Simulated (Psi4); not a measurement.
## Run report: AlH2OF3, single-point calculation

The run: single-point calculation of AlH2OF3, SMILES [OH2+][Al-]([F])([F])[F]. Method and program: PBE/6-31G*, RKS (Psi4 1.11).

The geometry comes from this level: PBE0-D4/def2-TZVP.

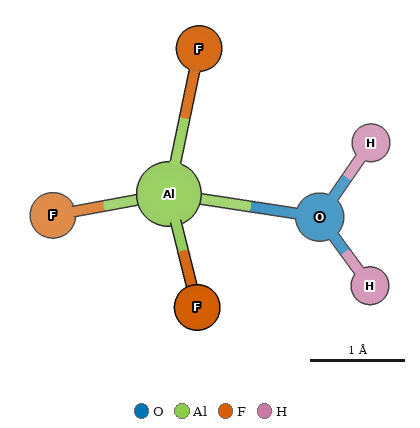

The structure as given in the input (ball-and-stick view, seen at a tilt). Sticks mark near contacts.

Input (alf3h2o.in):
```
memory 1.6 GB

molecule geom {
  O     -0.871000     0.586100     0.358000
  Al     0.496000    -0.551000    -0.409900
  F      0.962500    -1.255200     1.013300
  F     -0.290400    -1.501300    -1.496900
  F      1.430100     0.675100    -1.012400
  H     -0.962400     0.456200     1.310000
  H     -0.703600     1.522000     0.192000
  symmetry c1
}

set basis 6-31G*
set scf_type df

result, w = energy("pbe", return_wfn=True)
```

Machine: 1 thread of Intel Xeon @ 2.50GHz (Skylake/Cascade Lake), 64 GiB of memory available, shared host.

Run as:
```bash
psi4 -n 1 alf3h2o.in alf3h2o.out
```

What the program printed:
```
Psi4 1.11 release

   => Loading Basis Set <=

    Name: 6-31G*
    Role: ORBITAL
    Keyword: BASIS

         ---------------------------------------------------------
                                   SCF
                              RKS Reference
                        1 Threads,   1525 MiB Core
         ---------------------------------------------------------

  ==> Geometry <==

    Molecular point group: c1
    Full point group: C1

    Geometry (in Angstrom), charge = 0, multiplicity = 1:

       Center              X                  Y                   Z               Mass
    ------------   -----------------  -----------------  -----------------  -----------------
         O           -1.240758532734     1.008130976160     0.674131588218    15.994914619570
         AL           0.126241467266    -0.128969023840    -0.093768411782    26.981538530000
         F            0.592741467266    -0.833169023840     1.329431588218    18.998403162730
         F           -0.660158532734    -1.079269023840    -1.180768411782    18.998403162730
         F            1.060341467266     1.097130976160    -0.696268411782    18.998403162730
         H           -1.332158532734     0.878230976160     1.626131588218     1.007825032230
         H           -1.073358532734     1.944030976160     0.508131588218     1.007825032230

  Running in c1 symmetry.

  Rotational constants: A =      0.11911  B =      0.11561  C =      0.10558 [cm^-1]
  Rotational constants: A =   3570.90297  B =   3465.87839  C =   3165.28607 [MHz]
  Nuclear repulsion =  252.174320824782797

  Charge       = 0
  Multiplicity = 1
  Electrons    = 50
  Nalpha       = 25
  Nbeta        = 25

  ==> Algorithm <==

  SCF Algorithm Type is DF.
  DIIS enabled.
  MOM disabled.
  Fractional occupation disabled.
  Guess Type is SAD.
  Energy threshold   = 1.00e-06
  Density threshold  = 1.00e-06
  Integral threshold = 1.00e-12

  ==> Primary Basis <==

  Basis Set: 6-31G*
    Blend: 6-31G*
    Number of shells: 36
    Number of basis functions: 83
    Number of Cartesian functions: 83
    Spherical Harmonics?: false
    Max angular momentum: 2

  ==> DFT Potential <==

   => LibXC <=

    Version 7.1.2

   => Composite Functional: PBE <=

    PBE GGA Exchange-Correlation Functional

    Deriv               =              1
    GGA                 =           TRUE
    Meta                =          FALSE

    Exchange Hybrid     =          FALSE
    MP2 Hybrid          =          FALSE

   => Exchange Functionals <=

    1.0000     XC_GGA_X_PBE

   => Correlation Functionals <=

    1.0000     XC_GGA_C_PBE

   => LibXC Density Thresholds  <==

    XC_GGA_C_PBE:  1.00E-12
    XC_GGA_X_PBE:  1.00E-15

   => Molecular Quadrature <=

    Radial Scheme          =       TREUTLER
    Pruning Scheme         =           NONE
    Nuclear Scheme         =       TREUTLER

    Blocking Scheme        =         OCTREE
    BS radius alpha        =              1
    Pruning alpha          =              1
    Radial Points          =             75
    Spherical Points       =            302
    Total Points           =         152511
    Total Blocks           =           1207
    Max Points             =            256
    Max Functions          =             80
    Weights Tolerance      =       1.00E-15

   => Loading Basis Set <=

    Name: (6-31G* AUX)
    Role: JKFIT
    Keyword: DF_BASIS_SCF

  ==> Integral Setup <==

  DFHelper Memory: AOs need 0.029 GiB; user supplied 0.830 GiB.
  SCF_SUBTYPE=INCORE selected. In-core MEM_DF algorithm will be used.
  Using in-core AOs.

  ==> MemDFJK: Density-Fitted J/K Matrices <==

    J tasked:                   Yes
    K tasked:                    No
    wK tasked:                   No
    Memory [MiB]:               850
    Algorithm:                 Core
    Schwarz Cutoff:           1E-12
    Mask sparsity (%):       1.1903
    Fitting Condition:        1E-10

   => Auxiliary Basis Set <=

  Basis Set: (6-31G* AUX)
    Blend: CC-PVDZ-JKFIT
    Number of shells: 150
    Number of basis functions: 504
    Number of Cartesian functions: 504
    Spherical Harmonics?: false
    Max angular momentum: 3

  Cached 100.0% of DFT collocation blocks in 0.287 [GiB].

  Minimum eigenvalue in the overlap matrix is 5.7363762611E-03.
  Reciprocal condition number of the overlap matrix is 9.7410093181E-04.
    Using symmetric orthogonalization.

  ==> Pre-Iterations <==

  SCF Guess: Superposition of Atomic Densities via on-the-fly atomic UHF (no occupation information).

   -------------------------
    Irrep   Nso     Nmo
   -------------------------
     A         83      83
   -------------------------
    Total      83      83
   -------------------------

  ==> Iterations <==

                           Total Energy        Delta E     RMS |[F,P]|

   @DF-RKS iter SAD:  -617.27880804597339   -6.17279e+02   0.00000e+00
   @DF-RKS iter   1:  -617.79836837746382   -5.19560e-01   1.15769e-02 ADIIS/DIIS
   @DF-RKS iter   2:  -617.14964841537903    6.48720e-01   2.04047e-02 ADIIS/DIIS
   @DF-RKS iter   3:  -618.09713244732779   -9.47484e-01   1.28513e-03 ADIIS/DIIS
   @DF-RKS iter   4:  -618.09970908161404   -2.57663e-03   8.57980e-04 ADIIS/DIIS
   @DF-RKS iter   5:  -618.10139833604342   -1.68925e-03   1.15356e-04 ADIIS/DIIS
   @DF-RKS iter   6:  -618.10143112120295   -3.27852e-05   2.84890e-05 DIIS
   @DF-RKS iter   7:  -618.10143244607377   -1.32487e-06   1.60886e-05 DIIS
   @DF-RKS iter   8:  -618.10143301054597   -5.64472e-07   1.21722e-06 DIIS
   @DF-RKS iter   9:  -618.10143301416565   -3.61968e-09   1.09430e-07 DIIS
  Energy and wave function converged.

  ==> Post-Iterations <==

   Electrons on quadrature grid:
      Ntotal   =   49.9999683454 ; deviation = -3.165e-05

    Orbital Energies [Eh]
    ---------------------

    Doubly Occupied:

       1A    -55.394097     2A    -24.215627     3A    -24.215613
       4A    -24.210840     5A    -18.894792     6A     -3.935926
       7A     -2.541564     8A     -2.537476     9A     -2.537276
      10A     -1.047731    11A     -1.017297    12A     -1.008739
      13A     -1.004811    14A     -0.598586    15A     -0.493934
      16A     -0.398601    17A     -0.375378    18A     -0.350066
      19A     -0.344649    20A     -0.318763    21A     -0.315902
      22A     -0.314846    23A     -0.306875    24A     -0.300125
      25A     -0.289241

    Virtual:

      26A     -0.047521    27A      0.021813    28A      0.042032
      29A      0.078121    30A      0.086187    31A      0.124825
      32A      0.222213    33A      0.231929    34A      0.289055
      35A      0.293249    36A      0.476030    37A      0.503779
      38A      0.667645    39A      0.737331    40A      0.769220
      41A      0.799725    42A      0.805822    43A      0.828203
      44A      0.943472    45A      0.995823    46A      1.172643
      47A      1.176147    48A      1.177738    49A      1.190972
      50A      1.222325    51A      1.227303    52A      1.249052
      53A      1.311896    54A      1.317411    55A      1.345198
      56A      1.545991    57A      1.550766    58A      1.626950
      59A      1.639128    60A      1.665325    61A      1.752509
      62A      1.756667    63A      1.783254    64A      1.784795
      65A      1.794885    66A      1.797870    67A      1.799319
      68A      1.913176    69A      1.963824    70A      2.012103
      71A      2.015815    72A      2.093235    73A      2.242744
      74A      2.255628    75A      2.258974    76A      2.417047
      77A      2.589913    78A      2.747285    79A      2.805018
      80A      3.515887    81A      4.133949    82A      4.170631
      83A      4.303705

    Final Occupation by Irrep:
              A
    DOCC [    25 ]
    NA   [    25 ]
    NB   [    25 ]

  @DF-RKS Final Energy:  -618.10143301416565

   => Energetics <=

    Nuclear Repulsion Energy =            252.1743208247827965
    One-Electron Energy =               -1364.5508738240009734
    Two-Electron Energy =                 553.3721472475937162
    DFT Exchange-Correlation Energy =     -59.0970272625411894
    Empirical Dispersion Energy =           0.0000000000000000
    VV10 Nonlocal Energy =                  0.0000000000000000
    Total Energy =                       -618.1014330141656501

Computation Completed

Properties will be evaluated at   0.000000,   0.000000,   0.000000 [a0]

Properties computed using the SCF density matrix

 Multipole Moments:

 ------------------------------------------------------------------------------------
     Multipole            Electronic (a.u.)      Nuclear  (a.u.)        Total (a.u.)
 ------------------------------------------------------------------------------------

 L = 1.  Multiply by 2.5417464519 to convert [e a0] to [Debye]
 Dipole X            :          2.2556140           -3.3148189           -1.0592050
 Dipole Y            :         -2.1056194            3.5393603            1.4337409
 Dipole Z            :         -1.4857578            2.6075942            1.1218364
 Magnitude           :                                                    2.1061920

 ------------------------------------------------------------------------------------

	total time  =          6 seconds =       0.10 minutes

    Psi4 run time: 0:00:06.12
```

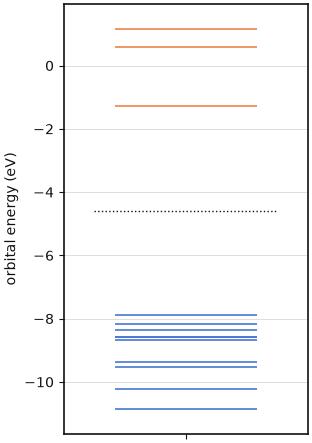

Orbital energies near the frontier; the dotted line parts filled from empty levels, and levels within 0.02 eV of each other stand side by side. Highest filled −7.87 eV, lowest empty −1.29 eV, 6.58 eV apart.

Results in brief:

```csv
quantity,value
outcome,converged
total energy,−618.101433 hartree
basis functions,83
HOMO,−7.87 eV
LUMO,−1.29 eV
dipole moment,5.35 D
wall time,7.8 s
peak memory,0.53 GiB
```
